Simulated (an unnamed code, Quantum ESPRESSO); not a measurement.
# Gate doping of W2COS MXene, 1 layer, part 3 of 9

How rigid are the bands of W2COS MXene, 1 layer under field-effect doping?

Quantum ESPRESSO 7.5; plane-wave DFT, PBE, GBRV ultrasoft pseudopotentials; geometry by the unnamed code with PAW datasets.

So far. Step 3 (Ground state: neutral sheet, no gate): By band count these two levels touch or overlap: there is no gap, and they are no band edges. Step 3 (Ground state: neutral sheet, no gate): The run needed 22 iterations to bring the estimated error under 1e-07 Ry.

## 6. Band structure: neutral sheet, no gate

The density is frozen and the levels are solved along a path.

g0.bands.in reads:

```
&control
  prefix = 'g0.bands'
  outdir = './out'
  pseudo_dir = './pseudo'
  calculation = 'bands'
  tefield = .true.
  dipfield = .true.
/
&system
  ibrav = 0
  nat = 5
  ntyp = 4
  ecutwfc = 40
  ecutrho = 200
  occupations = 'smearing'
  smearing = 'fd'
  degauss = 0.004
  edir = 3
  emaxpos = 0.20032
  eopreg = 0.01
  eamp = 0.0
  nbnd = 28
/
&electrons
  conv_thr = 1e-07
  mixing_beta = 0.4
  electron_maxstep = 120
  mixing_mode = 'local-TF'
/
ATOMIC_SPECIES
  S   32.0600  s_pbe_v1.4.uspp.F.UPF
  W   183.8400  w_pbe_v1.2.uspp.F.UPF
  C   12.0110  c_pbe_v1.2.uspp.F.UPF
  O   15.9990  o_pbe_v1.2.uspp.F.UPF
CELL_PARAMETERS angstrom
  3.18072057609168 -0.00000000000000 0.00000000000000
  -1.59036028804584 2.75458482123527 0.00000000000000
  0.00000000000000 0.00000000000000 27.31723824040000
ATOMIC_POSITIONS crystal
  S   0.333333333333 0.666666666667 0.410308634172
  W   0.666666666667 0.333333333333 0.470740074614
  C   0.000000000000 0.000000000000 0.511661961076
  W   0.333333333333 0.666666666667 0.550775522765
  O   0.666666666667 0.333333333333 0.591263659373
K_POINTS crystal_b
4
  0.0000000000 0.0000000000 0.0000000000 14
  0.5000000000 0.0000000000 0.0000000000 14
  0.3333333333 0.3333333333 0.0000000000 14
  0.0000000000 0.0000000000 0.0000000000 1
```

Command:

```bash
cp -r out/g0.save out/g0.bands.save
cp out/g0.xml out/g0.bands.xml
OMP_NUM_THREADS=1 mpirun -n 4 pw.x -nk 4 -in g0.bands.in > g0.bands.out
```

What it wrote:

```text
[banner, memory and clock lines left out]
Program PWSCF v.7.5 starts

          URL

     Presently no symmetry can be used with electric field

     Atomic positions and unit cell read from directory:
     ./out/g0.bands.save/

     G-vector sticks info

     bravais-lattice index     =            0
     lattice parameter (alat)  =       6.0107  a.u.
     unit-cell volume          =    1615.1582 (a.u.)^3
     number of atoms/cell      =            5
     number of atomic types    =            4
     number of electrons       =        44.00
     number of Kohn-Sham states=           28
     kinetic-energy cutoff     =      40.0000  Ry
     charge density cutoff     =     200.0000  Ry
     Exchange-correlation= SLA  PW   PBE  PBE
                           (   1   4   3   4   0   0   0)

     celldm(1)=   6.010691  celldm(2)=   0.000000  celldm(3)=   0.000000
     celldm(4)=   0.000000  celldm(5)=   0.000000  celldm(6)=   0.000000

     crystal axes: (cart. coord. in units of alat)
               a(1) = (   1.000000  -0.000000   0.000000 )
               a(2) = (  -0.500000   0.866025   0.000000 )
               a(3) = (   0.000000   0.000000   8.588380 )

     reciprocal axes: (cart. coord. in units 2 pi/alat)
               b(1) = (  1.000000  0.577350 -0.000000 )
               b(2) = (  0.000000  1.154701 -0.000000 )
               b(3) = ( -0.000000 -0.000000  0.116436 )

     PseudoPot. # 1 for S  read from file:
     ./pseudo/s_pbe_v1.4.uspp.F.UPF
     Pseudo is Ultrasoft + core correction, Zval =  6.0
     Generated by new atomic code, or converted to UPF format
     Using radial grid of  907 points,  6 beta functions with:
                l(1) =   0
                l(2) =   0
                l(3) =   1
                l(4) =   1
                l(5) =   2
                l(6) =   2
     Q(r) pseudized with  8 coefficients,  rinner =    1.300   1.300   1.300
                                                       1.300   1.300

     PseudoPot. # 2 for W  read from file:
     ./pseudo/w_pbe_v1.2.uspp.F.UPF
     Pseudo is Ultrasoft + core correction, Zval = 14.0
     Generated by new atomic code, or converted to UPF format
     Using radial grid of  923 points,  8 beta functions with:
                l(1) =   0
                l(2) =   0
                l(3) =   0
                l(4) =   1
                l(5) =   1
                l(6) =   2
                l(7) =   2
                l(8) =   3
     Q(r) pseudized with  6 coefficients,  rinner =    1.350   1.350   1.350
                                                       1.350   1.350   1.350
                                                       1.350

     PseudoPot. # 3 for C  read from file:
     ./pseudo/c_pbe_v1.2.uspp.F.UPF
     Pseudo is Ultrasoft + core correction, Zval =  4.0
     Generated by new atomic code, or converted to UPF format
     Using radial grid of  721 points,  4 beta functions with:
                l(1) =   0
                l(2) =   0
                l(3) =   1
                l(4) =   1
     Q(r) pseudized with  8 coefficients,  rinner =    1.100   1.100   1.100

     PseudoPot. # 4 for O  read from file:
     ./pseudo/o_pbe_v1.2.uspp.F.UPF
     Pseudo is Ultrasoft + core correction, Zval =  6.0
     Generated by new atomic code, or converted to UPF format
     Using radial grid of  737 points,  5 beta functions with:
                l(1) =   0
                l(2) =   0
                l(3) =   1
                l(4) =   1
                l(5) =   2
     Q(r) pseudized with  8 coefficients,  rinner =    0.900   0.900   0.900
                                                       0.900   0.900

     atomic species   valence    mass     pseudopotential
     S                 6.00    32.06000     S ( 1.00)
     W                14.00   183.84000     W ( 1.00)
     C                 4.00    12.01100     C ( 1.00)
     O                 6.00    15.99900     O ( 1.00)

     No symmetry found

   Cartesian axes

     site n.     atom                  positions (alat units)
         1        S      tau(   1) = (  -0.0000000   0.5773503   3.5238866  )
         2        W      tau(   2) = (   0.5000000   0.2886751   4.0428948  )
         3        C      tau(   3) = (   0.0000000   0.0000000   4.3943476  )
         4        W      tau(   4) = (  -0.0000000   0.5773503   4.7302697  )
         5        O      tau(   5) = (   0.5000000   0.2886751   5.0779972  )

     number of k points=    43  Fermi-Dirac smearing, width (Ry)=  0.0040
                       cart. coord. in units 2pi/alat
        k(    1) = (   0.0000000   0.0000000   0.0000000), wk =   0.0465116
        k(    2) = (   0.0357143   0.0206197   0.0000000), wk =   0.0465116
        k(    3) = (   0.0714286   0.0412393   0.0000000), wk =   0.0465116
        k(    4) = (   0.1071429   0.0618590   0.0000000), wk =   0.0465116
        k(    5) = (   0.1428571   0.0824786   0.0000000), wk =   0.0465116
        k(    6) = (   0.1785714   0.1030983   0.0000000), wk =   0.0465116
        k(    7) = (   0.2142857   0.1237179   0.0000000), wk =   0.0465116
        k(    8) = (   0.2500000   0.1443376   0.0000000), wk =   0.0465116
        k(    9) = (   0.2857143   0.1649572   0.0000000), wk =   0.0465116
        k(   10) = (   0.3214286   0.1855769   0.0000000), wk =   0.0465116
        k(   11) = (   0.3571429   0.2061965   0.0000000), wk =   0.0465116
        k(   12) = (   0.3928571   0.2268162   0.0000000), wk =   0.0465116
        k(   13) = (   0.4285714   0.2474358   0.0000000), wk =   0.0465116
        k(   14) = (   0.4642857   0.2680555   0.0000000), wk =   0.0465116
        k(   15) = (   0.5000000   0.2886751   0.0000000), wk =   0.0465116
        k(   16) = (   0.4880952   0.3092948   0.0000000), wk =   0.0465116
        k(   17) = (   0.4761905   0.3299144   0.0000000), wk =   0.0465116
        k(   18) = (   0.4642857   0.3505341   0.0000000), wk =   0.0465116
        k(   19) = (   0.4523810   0.3711537   0.0000000), wk =   0.0465116
        k(   20) = (   0.4404762   0.3917734   0.0000000), wk =   0.0465116
        k(   21) = (   0.4285714   0.4123930   0.0000000), wk =   0.0465116
        k(   22) = (   0.4166667   0.4330127   0.0000000), wk =   0.0465116
        k(   23) = (   0.4047619   0.4536324   0.0000000), wk =   0.0465116
        k(   24) = (   0.3928571   0.4742520   0.0000000), wk =   0.0465116
        k(   25) = (   0.3809524   0.4948717   0.0000000), wk =   0.0465116
        k(   26) = (   0.3690476   0.5154913   0.0000000), wk =   0.0465116
        k(   27) = (   0.3571429   0.5361110   0.0000000), wk =   0.0465116
        k(   28) = (   0.3452381   0.5567306   0.0000000), wk =   0.0465116
[...]
-18.8226 -13.2718 -12.4061  -8.6543  -6.6338  -6.0719  -5.6400  -5.4020
    -4.9136  -4.5271  -3.2803  -3.2188  -1.9397   0.3994   0.6397   1.6388
     1.8288   2.1442   3.1309   4.5390

          k = 0.4405 0.3918 0.0000 (  6940 PWs)   bands (ev):

   -75.6021 -75.1142 -40.0683 -39.9315 -39.8065 -39.4844 -39.3252 -39.2953
   -18.8157 -13.2308 -12.4253  -8.5679  -6.6820  -6.0157  -5.6826  -5.3873
    -4.8855  -4.5558  -3.4907  -3.2597  -1.8349   0.3268   0.5789   1.6310
     1.8816   2.2432   3.0773   4.6357

          k = 0.4286 0.4124 0.0000 (  6936 PWs)   bands (ev):

   -75.6018 -75.1140 -40.0609 -39.9290 -39.8212 -39.4809 -39.3345 -39.2947
   -18.8081 -13.1825 -12.4480  -8.4651  -6.7266  -5.9813  -5.7335  -5.3595
    -4.8537  -4.5707  -3.6990  -3.3220  -1.7269   0.2443   0.5035   1.6146
     1.9208   2.3655   3.0555   4.7390

          k = 0.4167 0.4330 0.0000 (  6936 PWs)   bands (ev):

   -75.6016 -75.1138 -40.0523 -39.9263 -39.8375 -39.4769 -39.3447 -39.2942
   -18.8001 -13.1282 -12.4740  -8.3477  -6.7705  -5.9778  -5.7851  -5.3160
    -4.8187  -4.5696  -3.8979  -3.4055  -1.6123   0.1521   0.4172   1.5946
     1.9513   2.4674   3.0961   4.8427

          k = 0.4048 0.4536 0.0000 (  6936 PWs)   bands (ev):

   -75.6013 -75.1136 -40.0427 -39.9236 -39.8548 -39.4728 -39.3551 -39.2940
   -18.7922 -13.0692 -12.5028  -8.2180  -6.8181  -6.0085  -5.8283  -5.2586
    -4.7788  -4.5552  -4.0802  -3.5079  -1.4893   0.0505   0.3240   1.5755
     1.9778   2.5138   3.2204   4.8969

          k = 0.3929 0.4743 0.0000 (  6958 PWs)   bands (ev):

   -75.6011 -75.1134 -40.0322 -39.9214 -39.8729 -39.4687 -39.3655 -39.2939
   -18.7847 -13.0072 -12.5338  -8.0788  -6.8745  -6.0625  -5.8632  -5.1924
    -4.7314  -4.5338  -4.2386  -3.6251  -1.3573  -0.0588   0.2271   1.5605
     2.0021   2.5134   3.4069   4.7791

          k = 0.3810 0.4949 0.0000 (  6966 PWs)   bands (ev):

   -75.6008 -75.1132 -40.0210 -39.9199 -39.8902 -39.4647 -39.3753 -39.2938
   -18.7780 -12.9443 -12.5667  -7.9339  -6.9448  -6.1215  -5.8940  -5.1250
    -4.6743  -4.5149  -4.3642  -3.7517  -1.2165  -0.1723   0.1288   1.5515
     2.0246   2.4916   3.6180   4.6689

          k = 0.3690 0.5155 0.0000 (  6972 PWs)   bands (ev):

   -75.6006 -75.1130 -40.0092 -39.9215 -39.9044 -39.4612 -39.3836 -39.2939
   -18.7724 -12.8829 -12.6004  -7.7874  -7.0318  -6.1728  -5.9212  -5.0640
    -4.6097  -4.5217  -4.4320  -3.8822  -1.0693  -0.2845   0.0314   1.5488
     2.0443   2.4638   3.8239   4.5729

          k = 0.3571 0.5361 0.0000 (  6968 PWs)   bands (ev):

   -75.6005 -75.1129 -39.9971 -39.9311 -39.9098 -39.4584 -39.3900 -39.2940
   -18.7682 -12.8266 -12.6339  -7.6449  -7.1335  -6.2103  -5.9426  -5.0169
    -4.5760  -4.5353  -4.4243  -4.0100  -0.9223  -0.3877  -0.0613   1.5506
     2.0604   2.4383   3.9980   4.4995

          k = 0.3452 0.5567 0.0000 (  6974 PWs)   bands (ev):

   -75.6004 -75.1128 -39.9864 -39.9433 -39.9105 -39.4567 -39.3940 -39.2941
   -18.7656 -12.7812 -12.6636  -7.5150  -7.2414  -6.2322  -5.9558  -4.9888
    -4.6006  -4.5063  -4.3702  -4.1264  -0.7955  -0.4671  -0.1397   1.5537
     2.0713   2.4202   4.1096   4.4608

          k = 0.3333 0.5774 0.0000 (  6984 PWs)   bands (ev):

   -75.6003 -75.1128 -39.9811 -39.9495 -39.9105 -39.4562 -39.3954 -39.2943
   -18.7647 -12.7614 -12.6775  -7.4376  -7.3126  -6.2390  -5.9601  -4.9802
    -4.6078  -4.5012  -4.3179  -4.1948  -0.7422  -0.4936  -0.1771   1.5551
     2.0752   2.4136   4.1421   4.4560

          k = 0.3095 0.5361 0.0000 (  6974 PWs)   bands (ev):

   -75.6005 -75.1129 -39.9947 -39.9324 -39.9104 -39.4574 -39.3909 -39.2938
   -18.7684 -12.8099 -12.6583  -7.5986  -7.1647  -6.2176  -5.9488  -5.0085
    -4.5947  -4.5144  -4.4286  -4.0172  -0.8416  -0.5399   0.0046   1.5500
     2.0594   2.4383   4.0835   4.3953

          k = 0.2857 0.4949 0.0000 (  6958 PWs)   bands (ev):

   -75.6010 -75.1134 -40.0092 -39.9181 -39.8985 -39.4582 -39.3799 -39.2925
   -18.7798 -12.8859 -12.6825  -7.7356  -7.0270  -6.1741  -5.9386  -5.0966
    -4.6509  -4.5220  -4.3858  -3.7851  -0.9773  -0.6522   0.3223   1.5487
     2.0245   2.4851   3.9172   4.2563

          k = 0.2619 0.4536 0.0000 (  6966 PWs)   bands (ev):

   -75.6020 -75.1142 -40.0147 -39.9201 -39.8702 -39.4564 -39.3655 -39.2903
   -18.7990 -12.9750 -12.7744  -7.7740  -6.9225  -6.1414  -5.9427  -5.2737
    -4.7336  -4.3921  -4.2680  -3.5681  -1.0940  -0.7897   0.6095   1.5638
     1.9943   2.4997   3.5669   4.2290

          k = 0.2381 0.4124 0.0000 (  6926 PWs)   bands (ev):

   -75.6034 -75.1154 -40.0096 -39.9232 -39.8403 -39.4503 -39.3487 -39.2870
   -18.8264 -13.1081 -12.8948  -7.7150  -6.8415  -6.1506  -5.9199  -5.5168
    -4.7502  -4.2606  -4.0645  -3.3796  -1.1776  -0.9723   0.8303   1.5843
     1.9661   2.4468   3.1338   4.2827

          k = 0.2143 0.3712 0.0000 (  6908 PWs)   bands (ev):

   -75.6053 -75.1169 -39.9959 -39.9251 -39.8112 -39.4394 -39.3310 -39.2834
   -18.8623 -13.3253 -12.9814  -7.5880  -6.8086  -6.1845  -5.9178  -5.6689
    -4.7492  -4.1380  -3.8060  -3.2183  -1.2651  -1.1516   0.9547   1.6060
     1.9169   2.3238   2.7066   4.3398

          k = 0.1905 0.3299 0.0000 (  6888 PWs)   bands (ev):

   -75.6074 -75.1187 -39.9797 -39.9203 -39.7833 -39.4231 -39.3132 -39.2799
   -18.9073 -13.5986 -13.0346  -7.4367  -6.8771  -6.2393  -6.0086  -5.5406
    -4.7382  -4.0335  -3.5280  -3.0719  -1.4732  -1.1875   0.9612   1.5752
     1.8846   2.1138   2.3906   4.2759

          k = 0.1667 0.2887 0.0000 (  6874 PWs)   bands (ev):

   -75.6098 -75.1207 -39.9730 -39.8990 -39.7574 -39.4013 -39.2966 -39.2764
   -18.9613 -13.8894 -13.0674  -7.3143  -7.0524  -6.3451  -5.9683  -5.2897
    -4.6840  -3.9564  -3.2757  -2.9122  -1.6899  -1.1715   0.8568   1.4375
     1.8147   1.9301   2.2440   3.9806

          k = 0.1429 0.2474 0.0000 (  6876 PWs)   bands (ev):

   -75.6123 -75.1228 -39.9772 -39.8622 -39.7341 -39.3750 -39.2838 -39.2715
   -19.0231 -14.1736 -13.0847  -7.3814  -7.1468  -6.4543  -5.8333  -5.0190
    -4.5100  -3.9176  -3.1106  -2.7066  -1.8605  -1.1315   0.6523   1.2396
     1.6916   1.8374   2.2204   3.5145

          k = 0.1190 0.2062 0.0000 (  6880 PWs)   bands (ev):

   -75.6147 -75.1249 -39.9859 -39.8185 -39.7141 -39.3462 -39.2782 -39.2622
   -19.0897 -14.4348 -13.0895  -7.6295  -7.1138  -6.5706  -5.6268  -4.8030
    -4.1667  -3.9328  -3.0183  -2.5080  -1.9461  -1.0655   0.3778   1.0835
     1.5256   1.7985   2.2520   2.9821

          k = 0.0952 0.1650 0.0000 (  6856 PWs)   bands (ev):

   -75.6170 -75.1268 -39.9957 -39.7737 -39.6975 -39.3187 -39.2749 -39.2517
   -19.1566 -14.6614 -13.0852  -7.8730  -7.0878  -6.6961  -5.3560  -4.6274
    -4.0393  -3.6977  -2.9504  -2.3979  -1.9131  -0.9848   0.0864   0.9839
     1.3165   1.8151   2.2840   2.4703

          k = 0.0714 0.1237 0.0000 (  6834 PWs)   bands (ev):

   -75.6189 -75.1284 -40.0049 -39.7324 -39.6849 -39.3003 -39.2663 -39.2433
   -19.2179 -14.8454 -13.0760  -8.0791  -7.0631  -6.8163  -5.0416  -4.4923
    -4.1683  -3.2374  -2.8634  -2.3986  -1.7711  -0.9352  -0.1897   0.9143
     1.1136   1.7982   2.0880   2.3249

          k = 0.0476 0.0825 0.0000 (  6828 PWs)   bands (ev):

   -75.6204 -75.1296 -40.0126 -39.6990 -39.6761 -39.2953 -39.2506 -39.2374
   -19.2674 -14.9808 -13.0659  -8.2343  -7.0347  -6.9140  -4.7254  -4.4262
    -4.2880  -2.8419  -2.7345  -2.4698  -1.5612  -0.9652  -0.4444   0.8596
     0.9442   1.5477   2.1227   2.3265

          k = 0.0238 0.0412 0.0000 (  6803 PWs)   bands (ev):

   -75.6213 -75.1304 -40.0173 -39.6768 -39.6710 -39.2952 -39.2374 -39.2340
   -19.2997 -15.0637 -13.0584  -8.3304  -7.0091  -6.9769  -4.5341  -4.3964
    -4.3162  -2.7194  -2.5358  -2.4852  -1.3098  -1.0585  -0.6906   0.8212
     0.8369   1.3380   2.2529   2.3182

          k = 0.0000 0.0000 0.0000 (  6799 PWs)   bands (ev):

   -75.6216 -75.1307 -40.0189 -39.6692 -39.6692 -39.2955 -39.2328 -39.2328
   -19.3109 -15.0916 -13.0556  -8.3630  -6.9985  -6.9985  -4.5410  -4.3139
    -4.3139  -2.7485  -2.4428  -2.4428  -1.1132  -1.1132  -0.8775   0.8053
     0.8053   1.2627   2.3131   2.3131

     XML data file, pseudopotentials, collected wavefunctions

[key lines of the parts left out:]
Dipole field         -0.0006 Ry au,
```

Numbers from this step:

| Quantity | Value |
| --- | --- |
| valence top, on the run's zero | 0.5502 eV |
| conduction bottom, on the run's zero | -0.8775 eV |

Band numbers count within the set of bands kept for display. Electronic bands along the path, in eV, zero at the Fermi level; # counts the bands kept:

| point | #8 | #9 | #10 | #11 | #12 | #13 | #14 | #15 |
| --- | --- | --- | --- | --- | --- | --- | --- | --- |
| Γ | -2.61 | -2.61 | -1.28 | -1.28 | -1.04 | 0.64 | 0.64 | 1.10 |
| M | -3.35 | -2.82 | -2.48 | 0.39 | 0.57 | 1.39 | 1.56 | 1.88 |
| K | -4.48 | -4.36 | -0.90 | -0.66 | -0.34 | 1.39 | 1.91 | 2.25 |
| Γ | -2.61 | -2.61 | -1.28 | -1.28 | -1.04 | 0.64 | 0.64 | 1.10 |

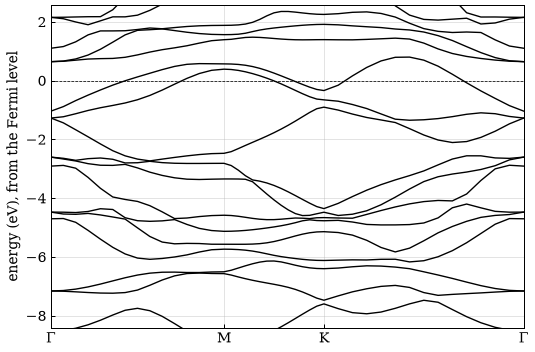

Electronic bands along the path.

By band count these two levels touch or overlap: there is no gap, and they are no band edges.

(Part 3 of 9 ends here.)

[Logs are printed without paths, hosts, clocks, repeated set-up lines and the standing remarks that a program may print on its own settings, such as how far it seeks lower states.]

[Hosts, paths, dates, database ids (printed as entryN), source tags and the programs' standing remarks are cut or masked in the printed files.]

[Maps of the electrostatic potential energy from the unnamed code leave out the sawtooth potential of an applied field or a dipole correction, so their vacuum need not be flat; planar profiles and work functions include it.]
